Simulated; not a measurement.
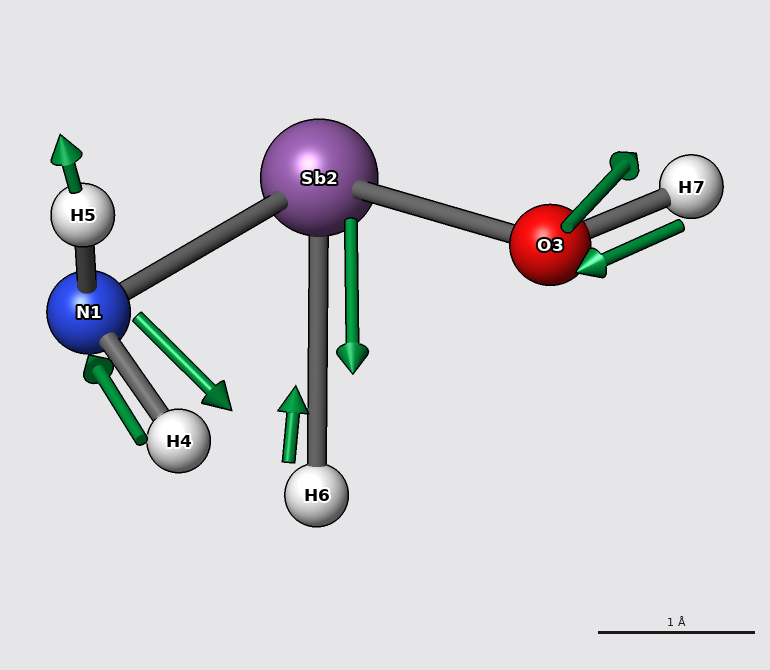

Arrows show the forces on the atoms, 0.2 Å of arrow for 1 eV/Å; forces under a tenth of the largest aren't drawn. Level of theory: PBE0-D4/def2-TZVPP.

On which atom is the force largest, and how large is it?

Answer. On Sb2: 6.05 eV/Å.

List the force components in the frame of the picture (x right, y up, z towards the viewer), in eV/Å.

| atom | Fx | Fy | Fz |
| --- | --- | --- | --- |
| N1 | 3.09 | −3.06 | 0.91 |
| Sb2 | 0.07 | −4.97 | 3.44 |
| O3 | 2.27 | 2.42 | −3.96 |
| H4 | −1.72 | 2.78 | −3.44 |
| H5 | −0.52 | 1.84 | 1.03 |
| H6 | 0.24 | 2.53 | −0.07 |
| H7 | −3.42 | −1.54 | 2.09 |

Run time: the PBE0-D4/def2-TZVPP run behind this (7 atoms in its input) took 1.2 s of wall time on 4 threads (processor not recorded). The program was a development build.
